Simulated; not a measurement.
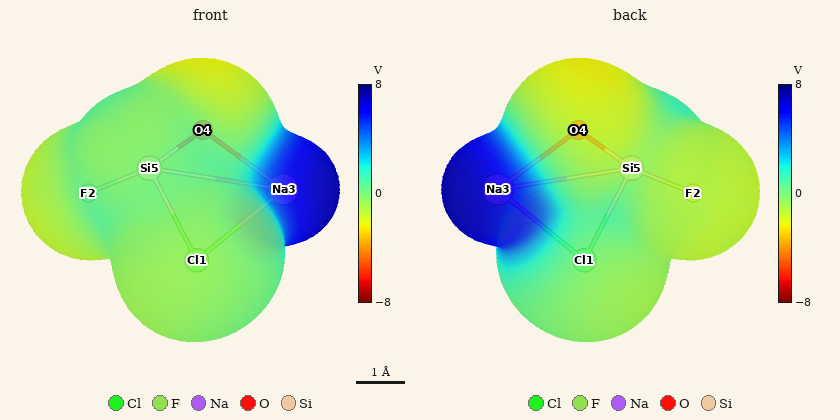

ClFNaOSi (doublet). The electrostatic potential painted on the density surface at 0.004 e/bohr³, seen from the front and from behind; the colour scale runs from red (negative) to blue (positive).

Geometry: PBE0-D3(BJ)/def2-SVP.

Theory: isolated molecule in a Gaussian basis; Kohn-Sham density functional theory, functional PBE0.

Input file:

```
basis:
  gaussian:
    orbitals: def2-TZVPD
crystal:
  periodic: [false, false, false]
  atoms:
    - {symbol: Cl, position_ang: [-0.946630, 1.112402, -0.430101]}
    - {symbol: F, position_ang: [-1.387141, -1.845229, -0.782090]}
    - {symbol: Na, position_ang: [0.644919, 0.677304, 1.712538]}
    - {symbol: O, position_ang: [0.853074, -1.081971, 0.595029]}
    - {symbol: Si, position_ang: [-0.053481, -0.911146, -0.683546]}
magnetization:
  spin_polarized: true
  initial_magnetization: 1
hamiltonian:
  xc: {name: PBE0}
output: {forces: true, orbitals: {seedname: orbitals}}
```

Command:

```sh
dft run input.yaml --threads 1 --pin off --max-ram 2610MiB --events-out events.jsonl --progress --plain --runs-dir runs
```

### Where is the surface potential most negative and most positive?

The most negative region (about −2.4 V) lies over O4, the most positive (about +7.3 V) over Na3. O4 is a likely acceptor of a hydrogen bond.

Timing: the run behind this (5 atoms in its input) took 49 s (wall time) on one thread of Intel Xeon at 2.5 GHz (Skylake/Cascade Lake). The host was shared with other jobs. The program was a development build.
